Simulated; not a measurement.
CaPtC$_{6}$N$_{6}$

CaPtC$_{6}$N$_{6}$, 56 atoms, a = 11.50 Å, b = 11.50 Å, c = 11.50 Å, α = 90.00°, β = 90.00°, γ = 90.00°.

Space group Fm-3m; a structure generated by program, which may or may not match a known phase.

All numbers below come from DFT PBE, scalar-relativistic, plane waves, PAW.

Core electrons are frozen (PAW), and the valence fields are smoothed inside the atomic spheres.

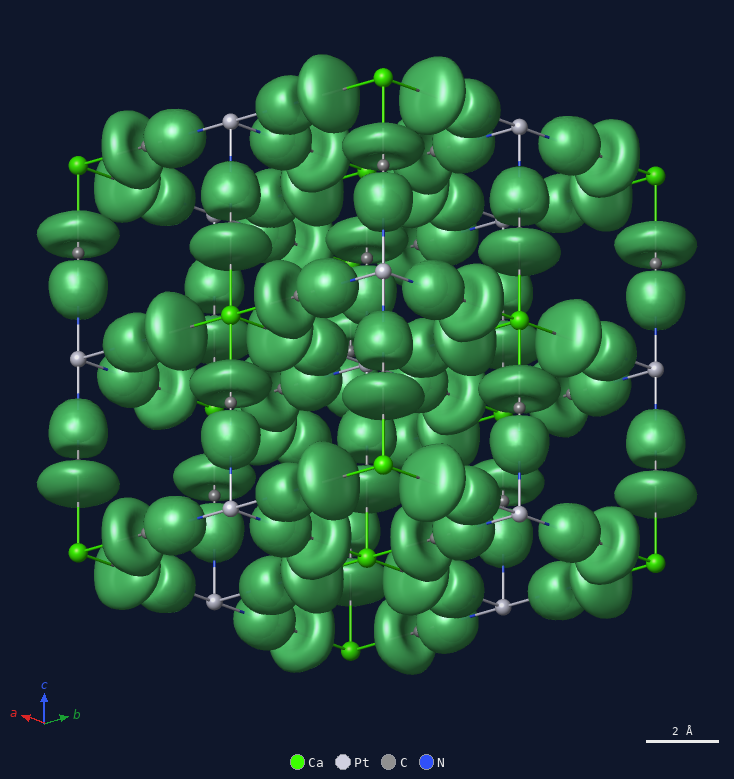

Figure 1. Isosurface of the electron localisation function at 0.75 (green), seen at an oblique angle. Core shells and regions of very low density are left out. Sticks mark near contacts.

Question: Identify the bonds, lone pairs and shells in this picture.

Answer: At this value the surface marks out 24 lobes of the valence shell of C pointing towards Ca and 24 regions on N in which the atom's valence shell and bonds are merged, counted in one cell of 56 atoms. Any copies at cell faces, edges or corners count once.


C–N (1.17 Å): the ELF peaks at about 0.85 between the atoms (inside overlapping PAW spheres, so only a guide) (a short, multiple covalent bond). Pt–N (1.98 Å): the ELF peaks at about 0.90 in the valence shell of N, 0.6 Å from its nucleus, and is about 0.25 at the midpoint.

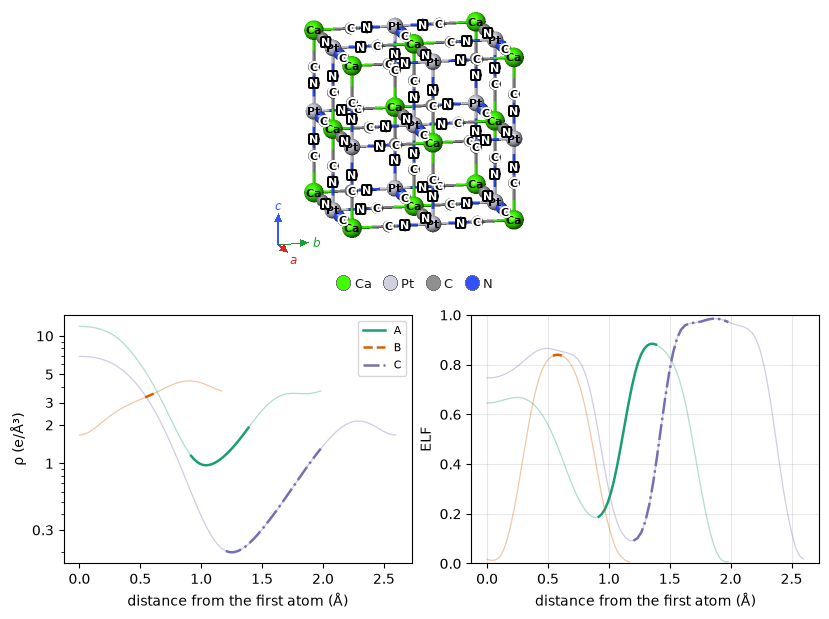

Figure 2. Valence pseudo-density and ELF along straight lines between neighbouring atoms. Thin, pale parts lie inside the atomic spheres. The structure is drawn too.

Question: Which curve belongs to which contact (Ca–C, C–N and Pt–N)? The first atom named is at distance zero.

Answer: Curve A: Pt–N (1.98 Å): ρ is about 0.99 e/Å³ halfway; the ELF peaks at about 0.90 in the valence shell of N, 0.6 Å from its nucleus, and is about 0.25 at the midpoint. Curve B: C–N (1.17 Å): the density is about 3.4 e/Å³ at the midpoint; the ELF peaks at about 0.85 between the atoms (inside overlapping PAW spheres, so only a guide): a multiple bond. Curve C: Ca–C (2.60 Å): the density is about 0.2 e/Å³ at the midpoint; the ELF peaks at about 1 in the valence shell of C, 0.7 Å from its nucleus, and is about 0.15 at the midpoint; no shared electron pair shows on this line.

Question: Does the calculation make it a metal, or give it a gap?

Answer: It is gapped, with a Kohn–Sham gap of 4.3 eV on the k-point mesh, an upper bound to the gap of this method.

The PBE cell relaxation behind this (14 atoms in its input) took 36 s of wall time on one thread of Intel Xeon 6975P-C (Granite Rapids), with a peak memory of 0.73 GiB. Launch command: `dft run input.yaml --threads 1 --pin off --max-ram 2560MiB --backend cpu --events-out ev --progress --plain --runs-dir out`. The host was shared with other jobs. The program was a development build.
